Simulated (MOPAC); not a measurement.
# C2H9NSeSi (SMILES CC[SiH](N)[SeH]) at 4 levels

Aim: a comparison of 4 runs (AM1, MNDO, PM6, PM7) of C2H9NSeSi. 

The calculation is run with MOPAC 23.2.5.

## 1. Starting point

C2H9NSeSi: 14 atoms, total charge 0, spin state singlet. As SMILES, `CC[SiH](N)[SeH]`. The shape comes from GFN2-xTB, which is rough for such elements, and wasn't checked as a minimum.

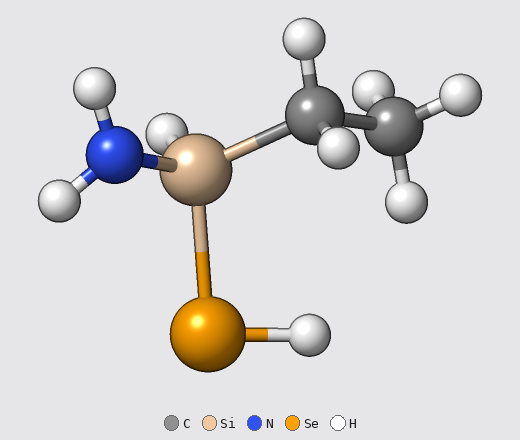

Viewed from a chosen angle; carbon grey, silicon light orange, nitrogen blue, selenium orange, hydrogen white.

## 2. Energy and gradient at AM1 (run 1)

The input, calc.mop:

```
AM1 DISP GRADIENTS BONDS 1SCF AUX(PRECISION=6) THREADS=1
gradient of C2H9NSeSi

C -1.294570 1 1.434370 1 0.123390 1
C 0.064210 1 0.853870 1 0.487590 1
Si 0.232730 1 -0.986560 1 0.043520 1
N 1.814260 1 -1.504610 1 0.466200 1
Se 0.156880 1 -1.294460 1 -2.237600 1
H -1.347920 1 2.490460 1 0.382030 1
H -1.480640 1 1.341650 1 -0.946640 1
H -2.091170 1 0.914030 1 0.650400 1
H 0.227540 1 0.971070 1 1.558440 1
H 0.847730 1 1.423880 1 -0.013250 1
H -0.886950 1 -1.765330 1 0.594720 1
H 2.106020 1 -1.499880 1 1.428240 1
H 2.217790 1 -2.287840 1 -0.021800 1
H -0.565930 1 -0.090650 1 -2.515250 1
```

The run is started by

```console
mopac calc.mop
```

calc.out:

```text
MOPAC v23.2.5
AM1 CALCULATION RESULTS

 *  AM1        - The AM1 Hamiltonian to be used
 *  1SCF       - DO 1 SCF AND THEN STOP
 *  THREADS=1  - MULTI-THREADING NOT USED
 *  AUX        - OUTPUT AUXILIARY INFORMATION
 *  GRADIENTS  - ALL GRADIENTS TO BE PRINTED
 *  DISP       - PRINT DISPERSION AND HYDROGEN BOND ENERGIES
 *  BONDS      - FINAL BOND-ORDER MATRIX TO BE PRINTED
AM1 DISP GRADIENTS BONDS 1SCF AUX(PRECISION=6) THREADS=1
 gradient of C2H9NSeSi

   ATOM   CHEMICAL          X               Y               Z
  NUMBER   SYMBOL      (ANGSTROMS)     (ANGSTROMS)     (ANGSTROMS)

[... 33 lines left out ...]
          TOTAL ENERGY            =     -18841.72885 KCAL/MOL = ELECTRONIC ENERGY + CORE-CORE REPULSION
[... 3 lines left out ...]
                              SUM =        -18.67645 KCAL/MOL = FINAL HEAT OF FORMATION
[... 2 lines left out ...]
          ELECTRONIC ENERGY       =      -3057.71028 EV
[... 33 lines left out ...]
       FINAL  POINT  AND  DERIVATIVES
[... 80 lines left out ...]
 DIPOLE           X         Y         Z       TOTAL
[... 22 lines left out ...]
          BONDING CONTRIBUTION OF EACH M.O.

  1.7567  1.3977  1.8035  0.5803  2.0329  1.9272  1.9920  1.9780  1.7983  1.9896
  1.8012  1.9210  1.7279  1.5226  0.8934  0.0859 -1.9057 -1.9927 -1.8387 -2.0075
 -1.8119 -1.9344 -1.9218 -1.9769 -1.9597 -2.0228 -1.9492 -1.9938 -1.8930

            (VALENCIES)   BOND ORDERS

     1  C     (3.949)     2  C 1.004     8  H 0.977     7  H 0.977     6  H 0.975

     2  C     (3.885)     1  C 1.004    10  H 0.967     9  H 0.964     3 Si 0.905     4  N 0.013
[... 23 lines of this table left out ...]
    14  H     (0.999)     5 Se 0.987

 *                    *
 * JOB ENDED NORMALLY *
 *                    *

 TOTAL JOB TIME:             0.02 SECONDS

 == MOPAC DONE ==
```

Wall time 0.04 s (1 thread of Arm Neoverse N1, shared host).

## 3. Energy and gradient at MNDO (run 2)

The input, c2h9nsesi.mop:

```
MNDO 1SCF BONDS DISP GRADIENTS AUX(PRECISION=6) THREADS=1
C2H9NSeSi

C -1.294570 1 1.434370 1 0.123390 1
C 0.064210 1 0.853870 1 0.487590 1
Si 0.232730 1 -0.986560 1 0.043520 1
N 1.814260 1 -1.504610 1 0.466200 1
Se 0.156880 1 -1.294460 1 -2.237600 1
H -1.347920 1 2.490460 1 0.382030 1
H -1.480640 1 1.341650 1 -0.946640 1
H -2.091170 1 0.914030 1 0.650400 1
H 0.227540 1 0.971070 1 1.558440 1
H 0.847730 1 1.423880 1 -0.013250 1
H -0.886950 1 -1.765330 1 0.594720 1
H 2.106020 1 -1.499880 1 1.428240 1
H 2.217790 1 -2.287840 1 -0.021800 1
H -0.565930 1 -0.090650 1 -2.515250 1
```

The run is started by

```console
mopac c2h9nsesi.mop
```

c2h9nsesi.out:

```text
MOPAC v23.2.5
MNDO CALCULATION RESULTS

 *  MNDO       - The MNDO Hamiltonian to be used
 *  1SCF       - DO 1 SCF AND THEN STOP
 *  THREADS=1  - MULTI-THREADING NOT USED
 *  AUX        - OUTPUT AUXILIARY INFORMATION
 *  GRADIENTS  - ALL GRADIENTS TO BE PRINTED
 *  DISP       - PRINT DISPERSION AND HYDROGEN BOND ENERGIES
 *  BONDS      - FINAL BOND-ORDER MATRIX TO BE PRINTED
MNDO 1SCF BONDS DISP GRADIENTS AUX(PRECISION=6) THREADS=1
 C2H9NSeSi

   ATOM   CHEMICAL          X               Y               Z
  NUMBER   SYMBOL      (ANGSTROMS)     (ANGSTROMS)     (ANGSTROMS)

[... 33 lines left out ...]
          TOTAL ENERGY            =     -19536.18223 KCAL/MOL = ELECTRONIC ENERGY + CORE-CORE REPULSION
[... 3 lines left out ...]
                              SUM =        -33.01645 KCAL/MOL = FINAL HEAT OF FORMATION
[... 2 lines left out ...]
          ELECTRONIC ENERGY       =      -3123.28801 EV
[... 33 lines left out ...]
       FINAL  POINT  AND  DERIVATIVES
[... 80 lines left out ...]
 DIPOLE           X         Y         Z       TOTAL
[... 22 lines left out ...]
          BONDING CONTRIBUTION OF EACH M.O.

  1.4494  1.4117  1.7314  1.0940  2.0617  1.6669  2.0193  1.9342  1.8476  1.9701
  1.9349  1.6251  1.5515  1.5286  0.5952  0.0365 -1.5254 -1.9457 -1.6810 -1.9477
 -1.6641 -1.9302 -1.8994 -1.9313 -1.9173 -1.9078 -2.0294 -2.1764 -1.9024

            (VALENCIES)   BOND ORDERS

     1  C     (3.934)     2  C 0.995     6  H 0.977     8  H 0.976     7  H 0.975

     2  C     (3.864)     1  C 0.995    10  H 0.980     9  H 0.979     3 Si 0.836    11  H 0.023     5 Se 0.018
                          4  N 0.012

     3 Si     (3.243)     2  C 0.836     4  N 0.834    11  H 0.810     5 Se 0.711    13  H 0.015    12  H 0.015

     4  N     (2.788)    12  H 0.951    13  H 0.950     3 Si 0.834    11  H 0.023     5 Se 0.015     2  C 0.012
[... 19 lines of this table left out ...]
    14  H     (0.994)     5 Se 0.990

 *                    *
 * JOB ENDED NORMALLY *
 *                    *

 TOTAL JOB TIME:             0.02 SECONDS

 == MOPAC DONE ==
```

Run time: 0.04 s. Hardware: 1 thread of Arm Neoverse N1, shared host.

Run 3 isn't shown in full; the table further down has it.

## 4. Energy and gradient at PM7 (run 4)

The input, job.mop:

```
PM7 1SCF DISP GRADIENTS BONDS AUX(PRECISION=9) THREADS=1
C2H9NSeSi, PM7

C -1.294570 1 1.434370 1 0.123390 1
C 0.064210 1 0.853870 1 0.487590 1
Si 0.232730 1 -0.986560 1 0.043520 1
N 1.814260 1 -1.504610 1 0.466200 1
Se 0.156880 1 -1.294460 1 -2.237600 1
H -1.347920 1 2.490460 1 0.382030 1
H -1.480640 1 1.341650 1 -0.946640 1
H -2.091170 1 0.914030 1 0.650400 1
H 0.227540 1 0.971070 1 1.558440 1
H 0.847730 1 1.423880 1 -0.013250 1
H -0.886950 1 -1.765330 1 0.594720 1
H 2.106020 1 -1.499880 1 1.428240 1
H 2.217790 1 -2.287840 1 -0.021800 1
H -0.565930 1 -0.090650 1 -2.515250 1
```

The run is started by

```console
mopac job.mop
```

job.out:

```text
MOPAC v23.2.5
PM7 CALCULATION RESULTS

 *  PM7        - The PM7 Hamiltonian to be used
 *  1SCF       - DO 1 SCF AND THEN STOP
 *  THREADS=1  - MULTI-THREADING NOT USED
 *  AUX        - OUTPUT AUXILIARY INFORMATION
 *  GRADIENTS  - ALL GRADIENTS TO BE PRINTED
 *  DISP       - PRINT DISPERSION AND HYDROGEN BOND ENERGIES
 *  BONDS      - FINAL BOND-ORDER MATRIX TO BE PRINTED
PM7 1SCF DISP GRADIENTS BONDS AUX(PRECISION=9) THREADS=1
 C2H9NSeSi, PM7

   ATOM   CHEMICAL          X               Y               Z
  NUMBER   SYMBOL      (ANGSTROMS)     (ANGSTROMS)     (ANGSTROMS)

[... 33 lines left out ...]
          TOTAL ENERGY            =     -18825.49011 KCAL/MOL = ELECTRONIC ENERGY + CORE-CORE REPULSION
[... 3 lines left out ...]
                              SUM =        -64.44370 KCAL/MOL = FINAL HEAT OF FORMATION
[... 2 lines left out ...]
          ELECTRONIC ENERGY       =      -3034.07388 EV
[... 33 lines left out ...]
       FINAL  POINT  AND  DERIVATIVES
[... 81 lines left out ...]
 DIPOLE           X         Y         Z       TOTAL
[... 22 lines left out ...]
          BONDING CONTRIBUTION OF EACH M.O.

  1.3940  2.0626  0.6462  2.0340  2.0120  1.9244  1.8829  1.9501  1.8372  1.9870
  1.9408  1.7393  1.7633  1.5220  0.9938  0.1275 -2.0216 -1.8735 -1.9764 -1.9027
 -1.9828 -1.8678 -1.9450 -1.9684 -1.9787 -1.9112 -1.9053 -1.7999 -1.7658 -0.1151
 -0.1259 -0.1711 -0.2484 -0.2574

            (VALENCIES)   BOND ORDERS

     1  C     (3.934)     2  C 0.994     7  H 0.972     6  H 0.970     8  H 0.969     3 Si 0.021

     2  C     (3.942)     3 Si 1.011     1  C 0.994     9  H 0.946    10  H 0.945     4  N 0.027
[... 24 lines of this table left out ...]
    14  H     (0.997)     5 Se 0.977     3 Si 0.013

 *                    *
 * JOB ENDED NORMALLY *
 *                    *

 TOTAL JOB TIME:             0.03 SECONDS

 == MOPAC DONE ==
```

Wall time 0.04 s (1 thread of Arm Neoverse N1, shared host).

## 5. All runs side by side

| run | level | heat of formation (kcal/mol) | dipole moment (D) | HOMO energy (eV) | LUMO energy (eV) | wall time |
| --- | --- | --- | --- | --- | --- | --- |
| 1 | AM1 | -18.68 | 2.31 | -8.29 | -1.56 | 0.04 s |
| 2 | MNDO | -33.02 | 3.76 | -9.38 | -0.77 | 0.04 s |
| 3 | PM6 | -31.87 | 1.72 | -8.57 | -0.14 | 0.04 s |
| 4 | PM7 | -64.44 | 1.37 | -8.28 | -0.71 | 0.04 s |

## 6. What came out

| quantity | value |
| --- | --- |
| run 4: total energy | -30.00033 Eh |
| run 4: dipole moment | 1.37 D |
| run 4: HOMO energy | -8.28 eV |
| run 4: LUMO energy | -0.71 eV |
| run 4: HOMO–LUMO gap | 7.57 eV |
| run 4: dispersion energy | -2.28 kJ/mol |
| run 4: heat of formation | -64.4 kcal/mol |
| run 4: largest force on an atom | 2.250 eV/Å |

What this shows: The dipole moment runs from 1.37 D (PM7) to 3.76 D (MNDO). The HOMO–LUMO gap runs from 6.73 eV (AM1) to 8.61 eV (MNDO). All runs together took 0.16 s, the longest 0.04 s.
